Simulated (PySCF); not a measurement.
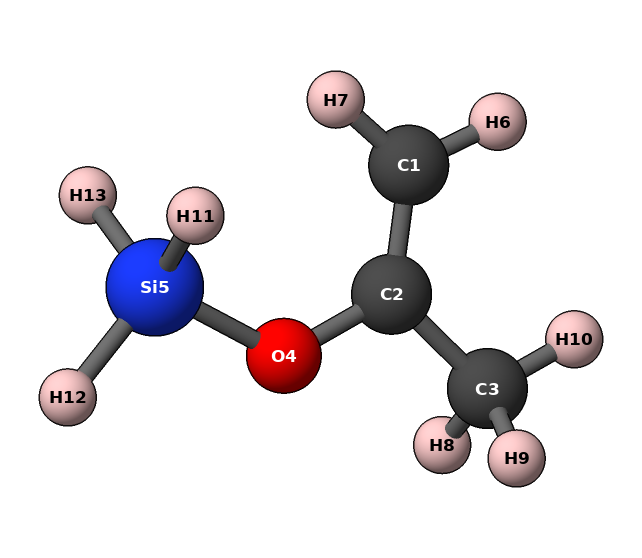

The geometry was computed by an optimisation with PBE0-D3(BJ)/def2-SVP. No frequency run is at hand to confirm it as a minimum. Method: GIAO PBE/pcSseg-2 NMR shielding, non-relativistic, gas phase (PySCF 2.14.0). Principal shieldings σ11 ≤ σ22 ≤ σ33, span Ω = σ33 − σ11, skew κ = 3(σiso − σ22)/Ω.

Give the shielding tensors of the Si atoms.

```json
{"atom": "Si5", "σ11": "321.4", "σ22": "330.0", "σ33": "449.9", "σiso": "367.1", "Ω": "128.5", "κ": "0.87"}
```

Shieldings and span in ppm.

Timing: the PBE/pcSseg-2 NMR shielding run behind this (13 atoms in its input) took 54 s (wall time) on one thread of Arm Neoverse V1, with a peak memory of 0.93 GiB. The host was shared with other jobs.
